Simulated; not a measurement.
# Run report: SnH3SO (charge −1), molecular dynamics (part 1 of 4)

SnH3SO, charge −1, SMILES [O-][S][SnH3], computed with RKS PBE0-D4/def2-SVP.

It belongs to a series of runs on one base structure; here: dynamics from the start. Figures and captions count atoms from 1; the log counts them from 0 in places.

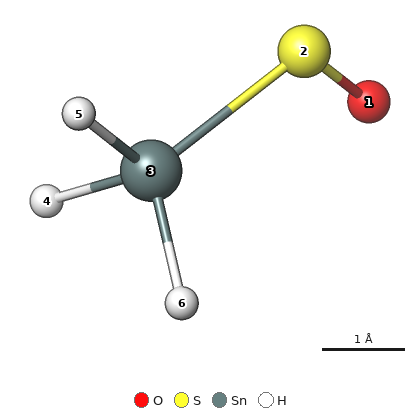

The structure as given in the input (ball-and-stick view, seen at a tilt; atoms are numbered from 1 in the order of the input). Sticks mark near contacts. Bond lengths as drawn: H–Sn 1.76 Å, O–S 1.57 Å and S–Sn 2.48 Å.

**The input**
```yaml
crystal:
  periodic: [false, false, false]
  atoms:
    - { symbol: O, position_ang: [0.098047, -2.443828, 1.401791] }
    - { symbol: S, position_ang: [1.048824, -1.57576, 0.511023] }
    - { symbol: Sn, position_ang: [-0.052139, 0.506763, -0.278053] }
    - { symbol: H, position_ang: [-1.495867, 0.369041, -1.279765] }
    - { symbol: H, position_ang: [1.019878, 1.476933, -1.276866] }
    - { symbol: H, position_ang: [-0.618752, 1.66686, 0.921871] }
total_charge: -1
basis:
  gaussian: { orbitals: def2-SVP }
hamiltonian:
  xc: pbe0
  dispersion: d4
md:
  timestep: 0.5
  n_steps: 150
  ensemble: nve
  temperature: 300.0
  initial_velocities: maxwell_boltzmann
  seed: 887538
  masses: [{ species: H, mass: 2.014 }]
scf:
  lower_state_search: "off"
```

Machine: 1 thread of Arm Neoverse V2, 24 GiB of memory available, shared host.

Run as:
```bash
dft run input.yaml --threads 1 --pin off --max-ram 2048MiB --backend cpu --events-out ev --progress --plain --runs-dir out
```

**Output**
```
Engine: dft, aarch64-unknown-linux-gnu
Functional definition: PBE0
  parameter a = 0.25
  parameter kappa = 0.804
  parameter beta = 0.06672455060314922
  exchange = (1 - a)*pbe_x(kappa = kappa, mu = beta*pi^2/3) + a*exact_x
  correlation = pbe_c(beta = beta)
these checks for a lower state are left out or cut short: stability, starts, cluster_reference, orbital_swaps, neighbouring_geometries, increment
845 factors; integrals over basis functions are off by at most 2.6e-4 eV
mean field evaluation 1: about -18748.9543 eV, gradient 2.7e1 eV
mean field evaluation 2: about -18745.7828 eV, gradient 4.9e1 eV
mean field evaluation 4: about -18750.7755 eV, gradient 2.6e0 eV
mean field evaluation 8: about -18750.8220 eV, gradient 3.6e-2 eV
mean field evaluation 16: about -18750.8220 eV, gradient 3.8e-6 eV
mean field -18750.82199939 eV, -689.0799987138 hartree, gradient 3.8e-6 eV, S^2 0.000000; 0 other end points of the search recorded, 0 dependent functions left out
the calculation of the forces begins
reference -18750.82202512 eV, -689.0799996594 hartree; 25, 25 occupied and 48, 48 virtual orbitals, 845 factors
md step     0: t =     0.00 fs  T =   300.0 K  F+E_penalty+E_count = -18750.94607708 eV  E_kin = 0.155112 eV  conserved = -18750.79096508 eV  (14 SCF iters)
these checks for a lower state are left out or cut short: stability, starts, cluster_reference, orbital_swaps, neighbouring_geometries, increment
845 factors; integrals over basis functions are off by at most 2.6e-4 eV
mean field -18750.82115731 eV, -689.0799677682 hartree, gradient 2.1e-6 eV, S^2 0.000000; 0 other end points of the search recorded, 0 dependent functions left out
the calculation of the forces begins
reference -18750.82118306 eV, -689.0799687142 hartree; 25, 25 occupied and 48, 48 virtual orbitals, 845 factors
md step     1: t =     0.50 fs  T =   298.3 K  F+E_penalty+E_count = -18750.94521850 eV  E_kin = 0.154255 eV  conserved = -18750.79096327 eV  (24 SCF iters)
[... from here on the SCF iterations and repeated set-up lines of each step are left out, up to the last step ...]
md step     2: t =     1.00 fs  T =   293.4 K  F+E_penalty+E_count = -18750.94266617 eV  E_kin = 0.151709 eV  conserved = -18750.79095710 eV  (24 SCF iters)
md step     3: t =     1.50 fs  T =   285.4 K  F+E_penalty+E_count = -18750.93852004 eV  E_kin = 0.147573 eV  conserved = -18750.79094680 eV  (24 SCF iters)
md step     4: t =     2.00 fs  T =   274.7 K  F+E_penalty+E_count = -18750.93294600 eV  E_kin = 0.142013 eV  conserved = -18750.79093277 eV  (24 SCF iters)
md step     5: t =     2.50 fs  T =   261.6 K  F+E_penalty+E_count = -18750.92616909 eV  E_kin = 0.135253 eV  conserved = -18750.79091562 eV  (24 SCF iters)
md step     6: t =     3.00 fs  T =   246.7 K  F+E_penalty+E_count = -18750.91846374 eV  E_kin = 0.127568 eV  conserved = -18750.79089608 eV  (24 SCF iters)
md step     7: t =     3.50 fs  T =   230.7 K  F+E_penalty+E_count = -18750.91014126 eV  E_kin = 0.119266 eV  conserved = -18750.79087507 eV  (24 SCF iters)
md step     8: t =     4.00 fs  T =   214.1 K  F+E_penalty+E_count = -18750.90153508 eV  E_kin = 0.110681 eV  conserved = -18750.79085382 eV  (24 SCF iters)
md step     9: t =     4.50 fs  T =   197.6 K  F+E_penalty+E_count = -18750.89298363 eV  E_kin = 0.102150 eV  conserved = -18750.79083327 eV  (24 SCF iters)
md step    10: t =     5.00 fs  T =   181.8 K  F+E_penalty+E_count = -18750.88481363 eV  E_kin = 0.093999 eV  conserved = -18750.79081456 eV  (16 SCF iters)
md step    11: t =     5.50 fs  T =   167.3 K  F+E_penalty+E_count = -18750.87732296 eV  E_kin = 0.086524 eV  conserved = -18750.79079877 eV  (16 SCF iters)
md step    12: t =     6.00 fs  T =   154.7 K  F+E_penalty+E_count = -18750.87076505 eV  E_kin = 0.079979 eV  conserved = -18750.79078640 eV  (16 SCF iters)
md step    13: t =     6.50 fs  T =   144.2 K  F+E_penalty+E_count = -18750.86533722 eV  E_kin = 0.074559 eV  conserved = -18750.79077834 eV  (16 SCF iters)
md step    14: t =     7.00 fs  T =   136.2 K  F+E_penalty+E_count = -18750.86117029 eV  E_kin = 0.070396 eV  conserved = -18750.79077420 eV  (16 SCF iters)
md step    15: t =     7.50 fs  T =   130.7 K  F+E_penalty+E_count = -18750.85832647 eV  E_kin = 0.067552 eV  conserved = -18750.79077475 eV  (17 SCF iters)
md step    16: t =     8.00 fs  T =   127.7 K  F+E_penalty+E_count = -18750.85679703 eV  E_kin = 0.066018 eV  conserved = -18750.79077939 eV  (16 SCF iters)
md step    17: t =     8.50 fs  T =   127.1 K  F+E_penalty+E_count = -18750.85650826 eV  E_kin = 0.065721 eV  conserved = -18750.79078757 eV  (16 SCF iters)
md step    18: t =     9.00 fs  T =   128.7 K  F+E_penalty+E_count = -18750.85732938 eV  E_kin = 0.066531 eV  conserved = -18750.79079839 eV  (16 SCF iters)
md step    19: t =     9.50 fs  T =   132.0 K  F+E_penalty+E_count = -18750.85908471 eV  E_kin = 0.068273 eV  conserved = -18750.79081138 eV  (16 SCF iters)
md step    20: t =    10.00 fs  T =   136.8 K  F+E_penalty+E_count = -18750.86156579 eV  E_kin = 0.070740 eV  conserved = -18750.79082550 eV  (16 SCF iters)
md step    21: t =    10.50 fs  T =   142.6 K  F+E_penalty+E_count = -18750.86454585 eV  E_kin = 0.073706 eV  conserved = -18750.79083992 eV  (24 SCF iters)
md step    22: t =    11.00 fs  T =   148.8 K  F+E_penalty+E_count = -18750.86779320 eV  E_kin = 0.076939 eV  conserved = -18750.79085384 eV  (24 SCF iters)
md step    23: t =    11.50 fs  T =   155.1 K  F+E_penalty+E_count = -18750.87108326 eV  E_kin = 0.080217 eV  conserved = -18750.79086654 eV  (24 SCF iters)
md step    24: t =    12.00 fs  T =   161.2 K  F+E_penalty+E_count = -18750.87420887 eV  E_kin = 0.083331 eV  conserved = -18750.79087742 eV  (24 SCF iters)
md step    25: t =    12.50 fs  T =   166.5 K  F+E_penalty+E_count = -18750.87698913 eV  E_kin = 0.086102 eV  conserved = -18750.79088683 eV  (24 SCF iters)
md step    26: t =    13.00 fs  T =   170.9 K  F+E_penalty+E_count = -18750.87927283 eV  E_kin = 0.088379 eV  conserved = -18750.79089381 eV  (24 SCF iters)
md step    27: t =    13.50 fs  T =   174.2 K  F+E_penalty+E_count = -18750.88094433 eV  E_kin = 0.090046 eV  conserved = -18750.79089856 eV  (24 SCF iters)
md step    28: t =    14.00 fs  T =   176.0 K  F+E_penalty+E_count = -18750.88192374 eV  E_kin = 0.091023 eV  conserved = -18750.79090107 eV  (24 SCF iters)
md step    29: t =    14.50 fs  T =   176.5 K  F+E_penalty+E_count = -18750.88216718 eV  E_kin = 0.091266 eV  conserved = -18750.79090144 eV  (24 SCF iters)
md step    30: t =    15.00 fs  T =   175.5 K  F+E_penalty+E_count = -18750.88166541 eV  E_kin = 0.090765 eV  conserved = -18750.79089995 eV  (23 SCF iters)
md step    31: t =    15.50 fs  T =   173.2 K  F+E_penalty+E_count = -18750.88044115 eV  E_kin = 0.089544 eV  conserved = -18750.79089672 eV  (23 SCF iters)
md step    32: t =    16.00 fs  T =   169.5 K  F+E_penalty+E_count = -18750.87854647 eV  E_kin = 0.087654 eV  conserved = -18750.79089227 eV  (23 SCF iters)
md step    33: t =    16.50 fs  T =   164.7 K  F+E_penalty+E_count = -18750.87605805 eV  E_kin = 0.085172 eV  conserved = -18750.79088649 eV  (23 SCF iters)
md step    34: t =    17.00 fs  T =   159.0 K  F+E_penalty+E_count = -18750.87307381 eV  E_kin = 0.082194 eV  conserved = -18750.79087953 eV  (23 SCF iters)
md step    35: t =    17.50 fs  T =   152.5 K  F+E_penalty+E_count = -18750.86970847 eV  E_kin = 0.078837 eV  conserved = -18750.79087190 eV  (23 SCF iters)
md step    36: t =    18.00 fs  T =   145.5 K  F+E_penalty+E_count = -18750.86608812 eV  E_kin = 0.075224 eV  conserved = -18750.79086413 eV  (23 SCF iters)
md step    37: t =    18.50 fs  T =   138.3 K  F+E_penalty+E_count = -18750.86234463 eV  E_kin = 0.071488 eV  conserved = -18750.79085632 eV  (23 SCF iters)
md step    38: t =    19.00 fs  T =   131.1 K  F+E_penalty+E_count = -18750.85861070 eV  E_kin = 0.067762 eV  conserved = -18750.79084862 eV  (16 SCF iters)
md step    39: t =    19.50 fs  T =   124.1 K  F+E_penalty+E_count = -18750.85501480 eV  E_kin = 0.064173 eV  conserved = -18750.79084152 eV  (16 SCF iters)
md step    40: t =    20.00 fs  T =   117.7 K  F+E_penalty+E_count = -18750.85167551 eV  E_kin = 0.060840 eV  conserved = -18750.79083532 eV  (16 SCF iters)
md step    41: t =    20.50 fs  T =   111.9 K  F+E_penalty+E_count = -18750.84869701 eV  E_kin = 0.057867 eV  conserved = -18750.79083025 eV  (16 SCF iters)
md step    42: t =    21.00 fs  T =   107.0 K  F+E_penalty+E_count = -18750.84616522 eV  E_kin = 0.055339 eV  conserved = -18750.79082650 eV  (16 SCF iters)
md step    43: t =    21.50 fs  T =   103.1 K  F+E_penalty+E_count = -18750.84414478 eV  E_kin = 0.053321 eV  conserved = -18750.79082416 eV  (16 SCF iters)
md step    44: t =    22.00 fs  T =   100.3 K  F+E_penalty+E_count = -18750.84267732 eV  E_kin = 0.051854 eV  conserved = -18750.79082333 eV  (16 SCF iters)
md step    45: t =    22.50 fs  T =    98.6 K  F+E_penalty+E_count = -18750.84178034 eV  E_kin = 0.050957 eV  conserved = -18750.79082369 eV  (16 SCF iters)
md step    46: t =    23.00 fs  T =    97.9 K  F+E_penalty+E_count = -18750.84144870 eV  E_kin = 0.050623 eV  conserved = -18750.79082558 eV  (16 SCF iters)
md step    47: t =    23.50 fs  T =    98.3 K  F+E_penalty+E_count = -18750.84165471 eV  E_kin = 0.050826 eV  conserved = -18750.79082848 eV  (16 SCF iters)
md step    48: t =    24.00 fs  T =    99.6 K  F+E_penalty+E_count = -18750.84235195 eV  E_kin = 0.051519 eV  conserved = -18750.79083255 eV  (23 SCF iters)
md step    49: t =    24.50 fs  T =   101.8 K  F+E_penalty+E_count = -18750.84347716 eV  E_kin = 0.052640 eV  conserved = -18750.79083739 eV  (23 SCF iters)
md step    50: t =    25.00 fs  T =   104.7 K  F+E_penalty+E_count = -18750.84495428 eV  E_kin = 0.054112 eV  conserved = -18750.79084256 eV  (23 SCF iters)
md step    51: t =    25.50 fs  T =   108.0 K  F+E_penalty+E_count = -18750.84669910 eV  E_kin = 0.055851 eV  conserved = -18750.79084825 eV  (23 SCF iters)
md step    52: t =    26.00 fs  T =   111.7 K  F+E_penalty+E_count = -18750.84862210 eV  E_kin = 0.057768 eV  conserved = -18750.79085395 eV  (23 SCF iters)
md step    53: t =    26.50 fs  T =   115.6 K  F+E_penalty+E_count = -18750.85063366 eV  E_kin = 0.059774 eV  conserved = -18750.79085940 eV  (23 SCF iters)
md step    54: t =    27.00 fs  T =   119.5 K  F+E_penalty+E_count = -18750.85264826 eV  E_kin = 0.061784 eV  conserved = -18750.79086434 eV  (23 SCF iters)
md step    55: t =    27.50 fs  T =   123.2 K  F+E_penalty+E_count = -18750.85458895 eV  E_kin = 0.063720 eV  conserved = -18750.79086849 eV  (23 SCF iters)
md step    56: t =    28.00 fs  T =   126.7 K  F+E_penalty+E_count = -18750.85639152 eV  E_kin = 0.065520 eV  conserved = -18750.79087147 eV  (23 SCF iters)
md step    57: t =    28.50 fs  T =   129.8 K  F+E_penalty+E_count = -18750.85800902 eV  E_kin = 0.067136 eV  conserved = -18750.79087330 eV  (23 SCF iters)
md step    58: t =    29.00 fs  T =   132.6 K  F+E_penalty+E_count = -18750.85941447 eV  E_kin = 0.068541 eV  conserved = -18750.79087368 eV  (23 SCF iters)
md step    59: t =    29.50 fs  T =   134.9 K  F+E_penalty+E_count = -18750.86060373 eV  E_kin = 0.069731 eV  conserved = -18750.79087253 eV  (23 SCF iters)
md step    60: t =    30.00 fs  T =   136.8 K  F+E_penalty+E_count = -18750.86159642 eV  E_kin = 0.070727 eV  conserved = -18750.79086990 eV  (23 SCF iters)
md step    61: t =    30.50 fs  T =   138.4 K  F+E_penalty+E_count = -18750.86243532 eV  E_kin = 0.071569 eV  conserved = -18750.79086608 eV  (23 SCF iters)
md step    62: t =    31.00 fs  T =   139.9 K  F+E_penalty+E_count = -18750.86318313 eV  E_kin = 0.072322 eV  conserved = -18750.79086107 eV  (23 SCF iters)
md step    63: t =    31.50 fs  T =   141.3 K  F+E_penalty+E_count = -18750.86391858 eV  E_kin = 0.073063 eV  conserved = -18750.79085543 eV  (23 SCF iters)
md step    64: t =    32.00 fs  T =   142.9 K  F+E_penalty+E_count = -18750.86472918 eV  E_kin = 0.073880 eV  conserved = -18750.79084968 eV  (23 SCF iters)
md step    65: t =    32.50 fs  T =   144.8 K  F+E_penalty+E_count = -18750.86570328 eV  E_kin = 0.074859 eV  conserved = -18750.79084438 eV  (16 SCF iters)
md step    66: t =    33.00 fs  T =   147.1 K  F+E_penalty+E_count = -18750.86692139 eV  E_kin = 0.076081 eV  conserved = -18750.79084027 eV  (16 SCF iters)
md step    67: t =    33.50 fs  T =   150.1 K  F+E_penalty+E_count = -18750.86844672 eV  E_kin = 0.077609 eV  conserved = -18750.79083749 eV  (16 SCF iters)
md step    68: t =    34.00 fs  T =   153.7 K  F+E_penalty+E_count = -18750.87031848 eV  E_kin = 0.079482 eV  conserved = -18750.79083661 eV  (16 SCF iters)
md step    69: t =    34.50 fs  T =   158.0 K  F+E_penalty+E_count = -18750.87254539 eV  E_kin = 0.081707 eV  conserved = -18750.79083796 eV  (16 SCF iters)
md step    70: t =    35.00 fs  T =   163.0 K  F+E_penalty+E_count = -18750.87510214 eV  E_kin = 0.084261 eV  conserved = -18750.79084133 eV  (16 SCF iters)
md step    71: t =    35.50 fs  T =   168.4 K  F+E_penalty+E_count = -18750.87792970 eV  E_kin = 0.087083 eV  conserved = -18750.79084669 eV  (16 SCF iters)
md step    72: t =    36.00 fs  T =   174.2 K  F+E_penalty+E_count = -18750.88093756 eV  E_kin = 0.090084 eV  conserved = -18750.79085368 eV  (16 SCF iters)
md step    73: t =    36.50 fs  T =   180.2 K  F+E_penalty+E_count = -18750.88400933 eV  E_kin = 0.093148 eV  conserved = -18750.79086183 eV  (16 SCF iters)
md step    74: t =    37.00 fs  T =   185.9 K  F+E_penalty+E_count = -18750.88701037 eV  E_kin = 0.096140 eV  conserved = -18750.79087056 eV  (23 SCF iters)
md step    75: t =    37.50 fs  T =   191.3 K  F+E_penalty+E_count = -18750.88979683 eV  E_kin = 0.098918 eV  conserved = -18750.79087927 eV  (23 SCF iters)
md step    76: t =    38.00 fs  T =   196.0 K  F+E_penalty+E_count = -18750.89222504 eV  E_kin = 0.101338 eV  conserved = -18750.79088710 eV  (23 SCF iters)
md step    77: t =    38.50 fs  T =   199.7 K  F+E_penalty+E_count = -18750.89416157 eV  E_kin = 0.103268 eV  conserved = -18750.79089372 eV  (23 SCF iters)
md step    78: t =    39.00 fs  T =   202.3 K  F+E_penalty+E_count = -18750.89549144 eV  E_kin = 0.104592 eV  conserved = -18750.79089913 eV  (23 SCF iters)
md step    79: t =    39.50 fs  T =   203.5 K  F+E_penalty+E_count = -18750.89612400 eV  E_kin = 0.105221 eV  conserved = -18750.79090265 eV  (23 SCF iters)
md step    80: t =    40.00 fs  T =   203.3 K  F+E_penalty+E_count = -18750.89599905 eV  E_kin = 0.105095 eV  conserved = -18750.79090390 eV  (23 SCF iters)
md step    81: t =    40.50 fs  T =   201.5 K  F+E_penalty+E_count = -18750.89509058 eV  E_kin = 0.104187 eV  conserved = -18750.79090316 eV  (24 SCF iters)
md step    82: t =    41.00 fs  T =   198.3 K  F+E_penalty+E_count = -18750.89340724 eV  E_kin = 0.102507 eV  conserved = -18750.79090031 eV  (24 SCF iters)
md step    83: t =    41.50 fs  T =   193.6 K  F+E_penalty+E_count = -18750.89099281 eV  E_kin = 0.100097 eV  conserved = -18750.79089541 eV  (24 SCF iters)
md step    84: t =    42.00 fs  T =   187.7 K  F+E_penalty+E_count = -18750.88792441 eV  E_kin = 0.097036 eV  conserved = -18750.79088840 eV  (24 SCF iters)
md step    85: t =    42.50 fs  T =   180.7 K  F+E_penalty+E_count = -18750.88431081 eV  E_kin = 0.093431 eV  conserved = -18750.79087996 eV  (24 SCF iters)
md step    86: t =    43.00 fs  T =   172.9 K  F+E_penalty+E_count = -18750.88028753 eV  E_kin = 0.089417 eV  conserved = -18750.79087016 eV  (24 SCF iters)
md step    87: t =    43.50 fs  T =   164.7 K  F+E_penalty+E_count = -18750.87601314 eV  E_kin = 0.085154 eV  conserved = -18750.79085922 eV  (24 SCF iters)
md step    88: t =    44.00 fs  T =   156.3 K  F+E_penalty+E_count = -18750.87166426 eV  E_kin = 0.080817 eV  conserved = -18750.79084756 eV  (24 SCF iters)
md step    89: t =    44.50 fs  T =   148.1 K  F+E_penalty+E_count = -18750.86742962 eV  E_kin = 0.076594 eV  conserved = -18750.79083579 eV  (24 SCF iters)
md step    90: t =    45.00 fs  T =   140.6 K  F+E_penalty+E_count = -18750.86350261 eV  E_kin = 0.072679 eV  conserved = -18750.79082391 eV  (24 SCF iters)
md step    91: t =    45.50 fs  T =   134.0 K  F+E_penalty+E_count = -18750.86007532 eV  E_kin = 0.069263 eV  conserved = -18750.79081263 eV  (24 SCF iters)
md step    92: t =    46.00 fs  T =   128.7 K  F+E_penalty+E_count = -18750.85732940 eV  E_kin = 0.066527 eV  conserved = -18750.79080238 eV  (16 SCF iters)
md step    93: t =    46.50 fs  T =   125.0 K  F+E_penalty+E_count = -18750.85542847 eV  E_kin = 0.064634 eV  conserved = -18750.79079413 eV  (15 SCF iters)
```

Run time: the PBE0-D4/def2-SVP dynamics run behind this (6 atoms in its input) needed 4.2 min of wall time on one thread of Arm Neoverse V2. The machine was shared, so the time is rough. The program was a development build.
